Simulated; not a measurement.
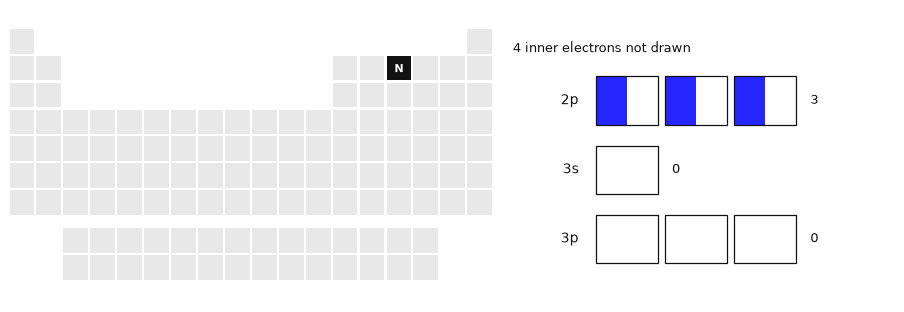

**Figure 1.** Left, the place of nitrogen in the periodic table; right, the outer shells as the input fills them: a box for each of the 2l + 1 orbitals, shaded by the share of the shell that is filled, with the electron count at the right.

**Atomic calculation for N**

System: atomic nitrogen (N) in the configuration [He] 2s2 2p3 (2p1/2: 2, 2p3/2: 1). The nucleus has an rms radius of 3.1747 fm.
Method: Dirac Kohn-Sham, PBE, spin-unpolarised, spherical densities, finite nucleus (the in-house radial solver).

**Input file**
```
Z 7
configuration [He] 2s2 2p3 3s0 3p0
relativity Dirac
functional pbe,pbe
spin unpolarised
j_filling energy
nucleus finite rms 3.1747 fm
c 137.035999084
```

Energies in input and log are in hartree, lengths in bohr (the nuclear radius in fm).

**Output**
```
1s1/2   1   2.0000         -14.13731318
2s1/2   1   2.0000          -0.68271685
2p1/2   1   2.0000          -0.26083843
2p3/2   1   1.0000          -0.26013636
3s1/2   1   0.0000          -0.00773288
3p1/2   1   0.0000           0.00087779
3p3/2   1   0.0000           0.00087780
Etot -54.45373301246169
Ekin 54.35010826221966
Encl -128.1213704696334
Eh 25.884449637683957
Exc -6.566920442731908
err 1.6003994735513611e-10
it 14
```

**Orbitals**

```
orbital  occupation  energy (eV)  ⟨r⟩ (bohr)  outer maximum (bohr)
     1s           2     −384.696      0.2297                 0.148
     2s           2      −18.578       1.320                  1.01
  2p1/2           2       −7.098       1.483                 0.973
  2p3/2           1       −7.079       1.485                 0.974
```

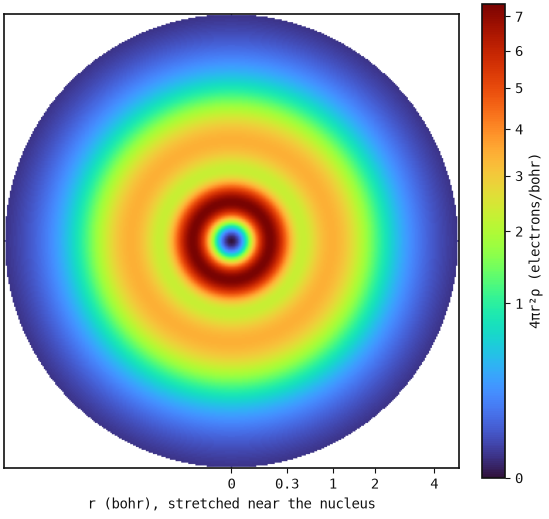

**Figure 2.** The radial density 4πr²ρ as a disc about the nucleus, with the radius drawn as r to the power 0.5. There are 2 maxima, at r = 0.147 and 0.990 bohr, parted by a minimum at 0.506 bohr, inside which lie 2.2 electrons.

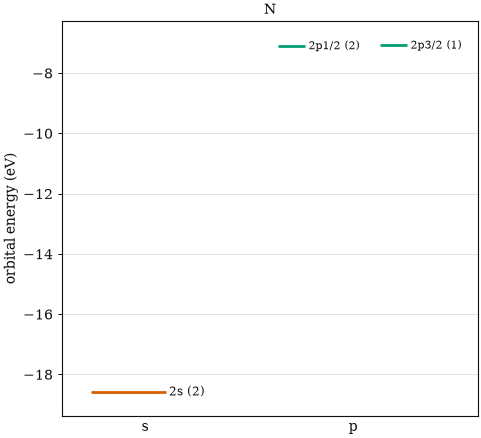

**Figure 3.** The outer levels are drawn by angular momentum (occupations in brackets, the lower j at the left of each column). The highest occupied level is 2p3/2 at −7.08 eV. From the top down the occupied levels run 2p3/2 (−7.08 eV), 2p1/2 (−7.10 eV), 2s (−18.6 eV). Spin-orbit splittings: 2p 0.0191 eV.

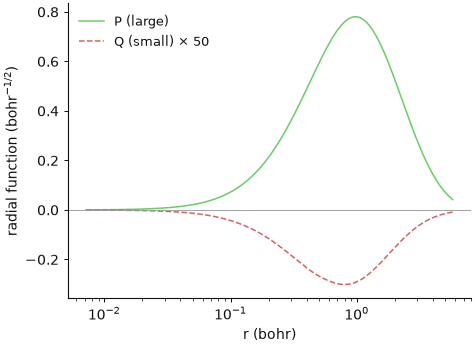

**Figure 4.** The large and small radial components of the 2p3/2 spinor. The spinor has κ = −2: the large component has l = 1 and 0 radial nodes, the small one has l = 2. The small component carries 0.0049 % of the norm; ⟨r⟩ = 1.48 bohr and the eigenvalue is −7.08 eV.

**Summary**

| quantity | value |
| --- | --- |
| outcome | converged |
| total energy | −54.453733 hartree |
| kinetic energy | 54.350108 hartree |
| electron–nucleus energy | −128.121370 hartree |
| Hartree energy | 25.884450 hartree |
| exchange–correlation energy | −6.566920 hartree |
| radius at density 0.001 e/bohr³ | 3.47 bohr |
| SCF iterations | 14 |
| hardware | 1 CPU thread, shared host |

**Notes**

The nucleus was changed on purpose (rms radius × 1.241), so it needn't be that of the element.

Time and hardware: the run behind this took 0.04 s of wall time on one thread (processor not recorded).
